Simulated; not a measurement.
## Molecular dynamics, with input and output: CH5ClOSi (part 1 of 5)

- system: CH5ClOSi
- method: RKS B3LYP-D4/6-31G*

It belongs to a series of runs on one base structure; here: dynamics from the highest image of the converged band. Figures and captions count atoms from 1; the log counts them from 0 in places.

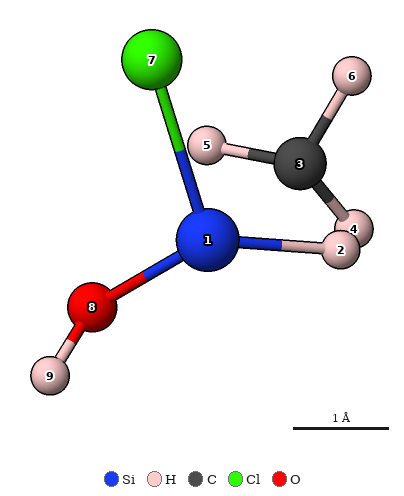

**Figure 1.** The input geometry (ball-and-stick view, seen at a tilt; atoms are numbered from 1 in the order of the input). Bond lengths as drawn: Cl–Si 2.09 Å, C–H 1.09 to 1.10 Å, H–O 0.97 Å, H–Si 1.50 Å and O–Si 1.67 Å.

Input:
```yaml
crystal:
  periodic: [false, false, false]
  atoms:
    - { symbol: Si, position_ang: [-0.303072, -0.056833, 0.605318] }
    - { symbol: H, position_ang: [0.800158, -0.133213, 1.611532] }
    - { symbol: C, position_ang: [1.907361, 0.002873, 0.395003] }
    - { symbol: H, position_ang: [2.493732, -0.784811, 0.873667] }
    - { symbol: H, position_ang: [1.823439, -0.202544, -0.678598] }
    - { symbol: H, position_ang: [2.30889, 0.996884, 0.59192] }
    - { symbol: Cl, position_ang: [-0.551192, 1.798439, -0.329009] }
    - { symbol: O, position_ang: [-0.419284, -1.295132, -0.514734] }
    - { symbol: H, position_ang: [-1.244632, -1.794964, -0.433699] }
basis:
  gaussian: { orbitals: "6-31G*" }
hamiltonian:
  xc: b3lyp
  dispersion: d4
md:
  timestep: 0.5
  n_steps: 138
  ensemble: nve
  temperature: 100.0
  initial_velocities: maxwell_boltzmann
  seed: 6490
```

Launch command:
```bash
dft run input.yaml --threads 1 --pin off --max-ram 2048MiB --backend cpu --events-out ev --progress --plain --runs-dir out
```

Log:
```
Engine: dft, aarch64-unknown-linux-gnu
Functional definition: B3LYP
  parameter a0 = 0.2
  parameter ax = 0.72
  parameter ac = 0.81
  exchange = (1 - a0 - ax)*slater_x + ax*b88_x + a0*exact_x
  correlation = (1 - ac)*vwn_rpa_c + ac*lyp_c
832 factors; integrals over basis functions are off by at most 4.8e-4 eV
mean field evaluation 1: about -23555.8648 eV, gradient 6.6e1 eV
mean field evaluation 2: about -23534.7681 eV, gradient 1.1e2 eV
mean field evaluation 4: about -23564.9802 eV, gradient 5.4e0 eV
mean field evaluation 8: about -23565.0563 eV, gradient 4.8e-1 eV
mean field evaluation 16: about -23565.0569 eV, gradient 8.1e-6 eV
mean field -23565.05690348 eV, -865.9998682338 hartree, gradient 8.4e-6 eV, S^2 0.000000; 0 other end points of the search recorded, 0 dependent functions left out
the calculation of the forces begins
reference -23565.05711983 eV, -865.9998761844 hartree; 25, 25 occupied and 53, 53 virtual orbitals, 832 factors
md step     0: t =     0.00 fs  T =   100.0 K  F+E_penalty+E_count = -23565.37712457 eV  E_kin = 0.090482 eV  conserved = -23565.28664257 eV  (28 SCF iters)
these checks for a lower state are left out or cut short: starts, cluster_reference, orbital_swaps, neighbouring_geometries, increment
832 factors; integrals over basis functions are off by at most 4.8e-4 eV
mean field -23565.05466534 eV, -865.9997859834 hartree, gradient 1.8e-5 eV, S^2 0.000000; 0 other end points of the search recorded, 0 dependent functions left out
the calculation of the forces begins
reference -23565.05488183 eV, -865.9997939393 hartree; 25, 25 occupied and 53, 53 virtual orbitals, 832 factors
md step     1: t =     0.50 fs  T =    97.6 K  F+E_penalty+E_count = -23565.37492733 eV  E_kin = 0.088327 eV  conserved = -23565.28660054 eV  (25 SCF iters)
[... from here on the SCF iterations and repeated set-up lines of each step are left out, up to the last step ...]
md step     2: t =     1.00 fs  T =    91.4 K  F+E_penalty+E_count = -23565.36916914 eV  E_kin = 0.082673 eV  conserved = -23565.28649613 eV  (25 SCF iters)
md step     3: t =     1.50 fs  T =    83.0 K  F+E_penalty+E_count = -23565.36147821 eV  E_kin = 0.075112 eV  conserved = -23565.28636630 eV  (25 SCF iters)
md step     4: t =     2.00 fs  T =    74.8 K  F+E_penalty+E_count = -23565.35388828 eV  E_kin = 0.067636 eV  conserved = -23565.28625268 eV  (25 SCF iters)
md step     5: t =     2.50 fs  T =    68.5 K  F+E_penalty+E_count = -23565.34818702 eV  E_kin = 0.062000 eV  conserved = -23565.28618725 eV  (25 SCF iters)
md step     6: t =     3.00 fs  T =    65.5 K  F+E_penalty+E_count = -23565.34541078 eV  E_kin = 0.059227 eV  conserved = -23565.28618331 eV  (25 SCF iters)
md step     7: t =     3.50 fs  T =    65.6 K  F+E_penalty+E_count = -23565.34562985 eV  E_kin = 0.059397 eV  conserved = -23565.28623329 eV  (25 SCF iters)
md step     8: t =     4.00 fs  T =    68.3 K  F+E_penalty+E_count = -23565.34806863 eV  E_kin = 0.061757 eV  conserved = -23565.28631156 eV  (25 SCF iters)
md step     9: t =     4.50 fs  T =    72.0 K  F+E_penalty+E_count = -23565.35150840 eV  E_kin = 0.065125 eV  conserved = -23565.28638362 eV  (25 SCF iters)
md step    10: t =     5.00 fs  T =    75.6 K  F+E_penalty+E_count = -23565.35483250 eV  E_kin = 0.068415 eV  conserved = -23565.28641708 eV  (25 SCF iters)
md step    11: t =     5.50 fs  T =    78.6 K  F+E_penalty+E_count = -23565.35753393 eV  E_kin = 0.071141 eV  conserved = -23565.28639298 eV  (26 SCF iters)
md step    12: t =     6.00 fs  T =    81.5 K  F+E_penalty+E_count = -23565.36001300 eV  E_kin = 0.073701 eV  conserved = -23565.28631161 eV  (26 SCF iters)
md step    13: t =     6.50 fs  T =    85.5 K  F+E_penalty+E_count = -23565.36356822 eV  E_kin = 0.077376 eV  conserved = -23565.28619233 eV  (25 SCF iters)
md step    14: t =     7.00 fs  T =    92.9 K  F+E_penalty+E_count = -23565.37009083 eV  E_kin = 0.084025 eV  conserved = -23565.28606588 eV  (25 SCF iters)
md step    15: t =     7.50 fs  T =   105.7 K  F+E_penalty+E_count = -23565.38158316 eV  E_kin = 0.095620 eV  conserved = -23565.28596305 eV  (26 SCF iters)
md step    16: t =     8.00 fs  T =   125.7 K  F+E_penalty+E_count = -23565.39968023 eV  E_kin = 0.113777 eV  conserved = -23565.28590351 eV  (26 SCF iters)
md step    17: t =     8.50 fs  T =   154.1 K  F+E_penalty+E_count = -23565.42534774 eV  E_kin = 0.139460 eV  conserved = -23565.28588797 eV  (26 SCF iters)
md step    18: t =     9.00 fs  T =   191.2 K  F+E_penalty+E_count = -23565.45886809 eV  E_kin = 0.172968 eV  conserved = -23565.28590001 eV  (31 SCF iters)
md step    19: t =     9.50 fs  T =   236.7 K  F+E_penalty+E_count = -23565.50010968 eV  E_kin = 0.214199 eV  conserved = -23565.28591109 eV  (31 SCF iters, 3 dispersion substeps)
md step    20: t =    10.00 fs  T =   290.8 K  F+E_penalty+E_count = -23565.54897896 eV  E_kin = 0.263087 eV  conserved = -23565.28589230 eV  (31 SCF iters, 3 dispersion substeps)
md step    21: t =    10.50 fs  T =   353.7 K  F+E_penalty+E_count = -23565.60587049 eV  E_kin = 0.320044 eV  conserved = -23565.28582694 eV  (28 SCF iters, 3 dispersion substeps)
md step    22: t =    11.00 fs  T =   426.9 K  F+E_penalty+E_count = -23565.67193982 eV  E_kin = 0.386223 eV  conserved = -23565.28571680 eV  (30 SCF iters, 3 dispersion substeps)
md step    23: t =    11.50 fs  T =   512.3 K  F+E_penalty+E_count = -23565.74909752 eV  E_kin = 0.463516 eV  conserved = -23565.28558168 eV  (30 SCF iters, 3 dispersion substeps)
md step    24: t =    12.00 fs  T =   612.6 K  F+E_penalty+E_count = -23565.83972818 eV  E_kin = 0.554274 eV  conserved = -23565.28545387 eV  (30 SCF iters, 3 dispersion substeps)
md step    25: t =    12.50 fs  T =   730.4 K  F+E_penalty+E_count = -23565.94622097 eV  E_kin = 0.660851 eV  conserved = -23565.28537027 eV  (30 SCF iters, 3 dispersion substeps)
md step    26: t =    13.00 fs  T =   867.6 K  F+E_penalty+E_count = -23566.07043162 eV  E_kin = 0.785066 eV  conserved = -23565.28536585 eV  (30 SCF iters, 3 dispersion substeps)
md step    27: t =    13.50 fs  T =  1025.3 K  F+E_penalty+E_count = -23566.21317724 eV  E_kin = 0.927708 eV  conserved = -23565.28546938 eV  (30 SCF iters, 3 dispersion substeps)
md step    28: t =    14.00 fs  T =  1202.6 K  F+E_penalty+E_count = -23566.37382320 eV  E_kin = 1.088121 eV  conserved = -23565.28570242 eV  (30 SCF iters, 3 dispersion substeps)
md step    29: t =    14.50 fs  T =  1396.9 K  F+E_penalty+E_count = -23566.54998849 eV  E_kin = 1.263914 eV  conserved = -23565.28607414 eV  (29 SCF iters, 3 dispersion substeps)
md step    30: t =    15.00 fs  T =  1603.5 K  F+E_penalty+E_count = -23566.73742543 eV  E_kin = 1.450852 eV  conserved = -23565.28657378 eV  (29 SCF iters, 3 dispersion substeps)
md step    31: t =    15.50 fs  T =  1815.8 K  F+E_penalty+E_count = -23566.93017562 eV  E_kin = 1.643015 eV  conserved = -23565.28716077 eV  (29 SCF iters, 3 dispersion substeps)
md step    32: t =    16.00 fs  T =  2026.2 K  F+E_penalty+E_count = -23567.12112298 eV  E_kin = 1.833357 eV  conserved = -23565.28776623 eV  (30 SCF iters, 3 dispersion substeps)
md step    33: t =    16.50 fs  T =  2226.5 K  F+E_penalty+E_count = -23567.30292756 eV  E_kin = 2.014618 eV  conserved = -23565.28830970 eV  (29 SCF iters, 3 dispersion substeps)
md step    34: t =    17.00 fs  T =  2409.7 K  F+E_penalty+E_count = -23567.46910998 eV  E_kin = 2.180383 eV  conserved = -23565.28872710 eV  (30 SCF iters, 3 dispersion substeps)
md step    35: t =    17.50 fs  T =  2570.6 K  F+E_penalty+E_count = -23567.61491496 eV  E_kin = 2.325923 eV  conserved = -23565.28899161 eV  (28 SCF iters, 3 dispersion substeps)
md step    36: t =    18.00 fs  T =  2706.1 K  F+E_penalty+E_count = -23567.73765314 eV  E_kin = 2.448538 eV  conserved = -23565.28911535 eV  (28 SCF iters, 3 dispersion substeps)
md step    37: t =    18.50 fs  T =  2815.3 K  F+E_penalty+E_count = -23567.83646314 eV  E_kin = 2.547324 eV  conserved = -23565.28913912 eV  (27 SCF iters, 3 dispersion substeps)
md step    38: t =    19.00 fs  T =  2898.4 K  F+E_penalty+E_count = -23567.91168439 eV  E_kin = 2.622573 eV  conserved = -23565.28911158 eV  (27 SCF iters, 3 dispersion substeps)
md step    39: t =    19.50 fs  T =  2956.5 K  F+E_penalty+E_count = -23567.96418578 eV  E_kin = 2.675116 eV  conserved = -23565.28907024 eV  (27 SCF iters, 3 dispersion substeps)
md step    40: t =    20.00 fs  T =  2990.5 K  F+E_penalty+E_count = -23567.99491105 eV  E_kin = 2.705878 eV  conserved = -23565.28903282 eV  (27 SCF iters, 3 dispersion substeps)
md step    41: t =    20.50 fs  T =  3001.3 K  F+E_penalty+E_count = -23568.00467550 eV  E_kin = 2.715680 eV  conserved = -23565.28899509 eV  (26 SCF iters, 3 dispersion substeps)
md step    42: t =    21.00 fs  T =  2989.8 K  F+E_penalty+E_count = -23567.99414751 eV  E_kin = 2.705215 eV  conserved = -23565.28893228 eV  (27 SCF iters, 3 dispersion substeps)
md step    43: t =    21.50 fs  T =  2956.7 K  F+E_penalty+E_count = -23567.96409106 eV  E_kin = 2.675280 eV  conserved = -23565.28881117 eV  (27 SCF iters, 3 dispersion substeps)
md step    44: t =    22.00 fs  T =  2903.7 K  F+E_penalty+E_count = -23567.91597040 eV  E_kin = 2.627358 eV  conserved = -23565.28861273 eV  (27 SCF iters, 3 dispersion substeps)
md step    45: t =    22.50 fs  T =  2833.9 K  F+E_penalty+E_count = -23567.85252791 eV  E_kin = 2.564177 eV  conserved = -23565.28835105 eV  (27 SCF iters, 3 dispersion substeps)
md step    46: t =    23.00 fs  T =  2751.5 K  F+E_penalty+E_count = -23567.77770342 eV  E_kin = 2.489638 eV  conserved = -23565.28806515 eV  (27 SCF iters, 3 dispersion substeps)
md step    47: t =    23.50 fs  T =  2661.5 K  F+E_penalty+E_count = -23567.69593841 eV  E_kin = 2.408135 eV  conserved = -23565.28780321 eV  (27 SCF iters, 3 dispersion substeps)
md step    48: t =    24.00 fs  T =  2568.2 K  F+E_penalty+E_count = -23567.61132490 eV  E_kin = 2.323719 eV  conserved = -23565.28760593 eV  (27 SCF iters, 3 dispersion substeps)
md step    49: t =    24.50 fs  T =  2475.0 K  F+E_penalty+E_count = -23567.52693964 eV  E_kin = 2.239447 eV  conserved = -23565.28749215 eV  (27 SCF iters, 3 dispersion substeps)
md step    50: t =    25.00 fs  T =  2384.0 K  F+E_penalty+E_count = -23567.44455152 eV  E_kin = 2.157099 eV  conserved = -23565.28745250 eV  (28 SCF iters, 3 dispersion substeps)
md step    51: t =    25.50 fs  T =  2295.8 K  F+E_penalty+E_count = -23567.36475932 eV  E_kin = 2.077302 eV  conserved = -23565.28745771 eV  (28 SCF iters, 3 dispersion substeps)
md step    52: t =    26.00 fs  T =  2210.4 K  F+E_penalty+E_count = -23567.28744754 eV  E_kin = 1.999976 eV  conserved = -23565.28747111 eV  (28 SCF iters, 3 dispersion substeps)
md step    53: t =    26.50 fs  T =  2127.4 K  F+E_penalty+E_count = -23567.21233866 eV  E_kin = 1.924874 eV  conserved = -23565.28746504 eV  (28 SCF iters, 3 dispersion substeps)
md step    54: t =    27.00 fs  T =  2046.8 K  F+E_penalty+E_count = -23567.13940298 eV  E_kin = 1.851975 eV  conserved = -23565.28742788 eV  (29 SCF iters, 3 dispersion substeps)
md step    55: t =    27.50 fs  T =  1969.1 K  F+E_penalty+E_count = -23567.06903054 eV  E_kin = 1.781667 eV  conserved = -23565.28736322 eV  (29 SCF iters, 3 dispersion substeps)
md step    56: t =    28.00 fs  T =  1895.2 K  F+E_penalty+E_count = -23567.00207413 eV  E_kin = 1.714791 eV  conserved = -23565.28728270 eV  (29 SCF iters, 3 dispersion substeps)
md step    57: t =    28.50 fs  T =  1826.6 K  F+E_penalty+E_count = -23566.93995855 eV  E_kin = 1.652750 eV  conserved = -23565.28720864 eV  (30 SCF iters, 3 dispersion substeps)
md step    58: t =    29.00 fs  T =  1765.3 K  F+E_penalty+E_count = -23566.88442255 eV  E_kin = 1.597234 eV  conserved = -23565.28718894 eV  (29 SCF iters, 3 dispersion substeps)
md step    59: t =    29.50 fs  T =  1711.8 K  F+E_penalty+E_count = -23566.83617984 eV  E_kin = 1.548907 eV  conserved = -23565.28727315 eV  (29 SCF iters, 3 dispersion substeps)
md step    60: t =    30.00 fs  T =  1665.0 K  F+E_penalty+E_count = -23566.79400270 eV  E_kin = 1.506532 eV  conserved = -23565.28747095 eV  (26 SCF iters, 3 dispersion substeps)
md step    61: t =    30.50 fs  T =  1622.0 K  F+E_penalty+E_count = -23566.75540521 eV  E_kin = 1.467626 eV  conserved = -23565.28777910 eV  (29 SCF iters, 3 dispersion substeps)
md step    62: t =    31.00 fs  T =  1578.8 K  F+E_penalty+E_count = -23566.71672846 eV  E_kin = 1.428524 eV  conserved = -23565.28820407 eV  (30 SCF iters, 3 dispersion substeps)
md step    63: t =    31.50 fs  T =  1529.1 K  F+E_penalty+E_count = -23566.67231535 eV  E_kin = 1.383602 eV  conserved = -23565.28871295 eV  (30 SCF iters, 3 dispersion substeps)
md step    64: t =    32.00 fs  T =  1465.3 K  F+E_penalty+E_count = -23566.61507040 eV  E_kin = 1.325859 eV  conserved = -23565.28921135 eV  (30 SCF iters, 3 dispersion substeps)
md step    65: t =    32.50 fs  T =  1380.3 K  F+E_penalty+E_count = -23566.53848444 eV  E_kin = 1.248950 eV  conserved = -23565.28953488 eV  (29 SCF iters, 3 dispersion substeps)
md step    66: t =    33.00 fs  T =  1271.0 K  F+E_penalty+E_count = -23566.43949224 eV  E_kin = 1.150051 eV  conserved = -23565.28944085 eV  (29 SCF iters, 3 dispersion substeps)
md step    67: t =    33.50 fs  T =  1142.2 K  F+E_penalty+E_count = -23566.32213184 eV  E_kin = 1.033460 eV  conserved = -23565.28867227 eV  (29 SCF iters, 3 dispersion substeps)
md step    68: t =    34.00 fs  T =  1010.1 K  F+E_penalty+E_count = -23566.20108299 eV  E_kin = 0.913949 eV  conserved = -23565.28713403 eV  (29 SCF iters, 3 dispersion substeps)
md step    69: t =    34.50 fs  T =   903.3 K  F+E_penalty+E_count = -23566.10245428 eV  E_kin = 0.817324 eV  conserved = -23565.28513062 eV  (29 SCF iters, 3 dispersion substeps)
md step    70: t =    35.00 fs  T =   856.6 K  F+E_penalty+E_count = -23566.05850271 eV  E_kin = 0.775060 eV  conserved = -23565.28344234 eV  (29 SCF iters, 3 dispersion substeps)
md step    71: t =    35.50 fs  T =   898.2 K  F+E_penalty+E_count = -23566.09564929 eV  E_kin = 0.812679 eV  conserved = -23565.28297029 eV  (29 SCF iters, 3 dispersion substeps)
md step    72: t =    36.00 fs  T =  1035.7 K  F+E_penalty+E_count = -23566.22124378 eV  E_kin = 0.937156 eV  conserved = -23565.28408816 eV  (30 SCF iters, 3 dispersion substeps)
md step    73: t =    36.50 fs  T =  1251.0 K  F+E_penalty+E_count = -23566.41824430 eV  E_kin = 1.131922 eV  conserved = -23565.28632228 eV  (29 SCF iters, 3 dispersion substeps)
md step    74: t =    37.00 fs  T =  1506.9 K  F+E_penalty+E_count = -23566.65217440 eV  E_kin = 1.363453 eV  conserved = -23565.28872122 eV  (29 SCF iters, 3 dispersion substeps)
md step    75: t =    37.50 fs  T =  1762.4 K  F+E_penalty+E_count = -23566.88514425 eV  E_kin = 1.594637 eV  conserved = -23565.29050717 eV  (29 SCF iters, 3 dispersion substeps)
md step    76: t =    38.00 fs  T =  1985.3 K  F+E_penalty+E_count = -23567.08769933 eV  E_kin = 1.796301 eV  conserved = -23565.29139827 eV  (30 SCF iters, 3 dispersion substeps)
md step    77: t =    38.50 fs  T =  2157.4 K  F+E_penalty+E_count = -23567.24357455 eV  E_kin = 1.952057 eV  conserved = -23565.29151797 eV  (29 SCF iters, 3 dispersion substeps)
md step    78: t =    39.00 fs  T =  2273.6 K  F+E_penalty+E_count = -23567.34836945 eV  E_kin = 2.057224 eV  conserved = -23565.29114578 eV  (25 SCF iters, 3 dispersion substeps)
md step    79: t =    39.50 fs  T =  2337.6 K  F+E_penalty+E_count = -23567.40567161 eV  E_kin = 2.115141 eV  conserved = -23565.29053062 eV  (27 SCF iters, 3 dispersion substeps)
md step    80: t =    40.00 fs  T =  2357.9 K  F+E_penalty+E_count = -23567.42336509 eV  E_kin = 2.133509 eV  conserved = -23565.28985599 eV  (27 SCF iters, 3 dispersion substeps)
md step    81: t =    40.50 fs  T =  2344.9 K  F+E_penalty+E_count = -23567.41097533 eV  E_kin = 2.121743 eV  conserved = -23565.28923214 eV  (27 SCF iters, 3 dispersion substeps)
md step    82: t =    41.00 fs  T =  2309.1 K  F+E_penalty+E_count = -23567.37804408 eV  E_kin = 2.089332 eV  conserved = -23565.28871231 eV  (27 SCF iters, 3 dispersion substeps)
md step    83: t =    41.50 fs  T =  2259.3 K  F+E_penalty+E_count = -23567.33258799 eV  E_kin = 2.044250 eV  conserved = -23565.28833756 eV  (28 SCF iters, 3 dispersion substeps)
md step    84: t =    42.00 fs  T =  2199.8 K  F+E_penalty+E_count = -23567.27847707 eV  E_kin = 1.990416 eV  conserved = -23565.28806088 eV  (27 SCF iters, 3 dispersion substeps)
md step    85: t =    42.50 fs  T =  2131.7 K  F+E_penalty+E_count = -23567.21653553 eV  E_kin = 1.928785 eV  conserved = -23565.28775056 eV  (27 SCF iters, 3 dispersion substeps)
md step    86: t =    43.00 fs  T =  2058.7 K  F+E_penalty+E_count = -23567.15021081 eV  E_kin = 1.862776 eV  conserved = -23565.28743454 eV  (27 SCF iters, 3 dispersion substeps)
md step    87: t =    43.50 fs  T =  1987.0 K  F+E_penalty+E_count = -23567.08499479 eV  E_kin = 1.797845 eV  conserved = -23565.28714999 eV  (27 SCF iters, 3 dispersion substeps)
md step    88: t =    44.00 fs  T =  1922.0 K  F+E_penalty+E_count = -23567.02593655 eV  E_kin = 1.739036 eV  conserved = -23565.28690080 eV  (27 SCF iters, 3 dispersion substeps)
md step    89: t =    44.50 fs  T =  1868.3 K  F+E_penalty+E_count = -23566.97720264 eV  E_kin = 1.690509 eV  conserved = -23565.28669408 eV  (27 SCF iters, 3 dispersion substeps)
md step    90: t =    45.00 fs  T =  1829.7 K  F+E_penalty+E_count = -23566.94211846 eV  E_kin = 1.655577 eV  conserved = -23565.28654154 eV  (28 SCF iters, 3 dispersion substeps)
md step    91: t =    45.50 fs  T =  1808.8 K  F+E_penalty+E_count = -23566.92310852 eV  E_kin = 1.636658 eV  conserved = -23565.28645094 eV  (28 SCF iters, 3 dispersion substeps)
md step    92: t =    46.00 fs  T =  1807.2 K  F+E_penalty+E_count = -23566.92162631 eV  E_kin = 1.635204 eV  conserved = -23565.28642182 eV  (27 SCF iters, 3 dispersion substeps)
md step    93: t =    46.50 fs  T =  1825.5 K  F+E_penalty+E_count = -23566.93817974 eV  E_kin = 1.651735 eV  conserved = -23565.28644435 eV  (28 SCF iters, 3 dispersion substeps)
```

Run time: the B3LYP-D4/6-31G* dynamics run behind this (9 atoms in its input) needed 7.8 min of wall time on one thread of Arm Neoverse V2, with a peak memory of 0.15 GiB. The host was shared, and the program was a development build.
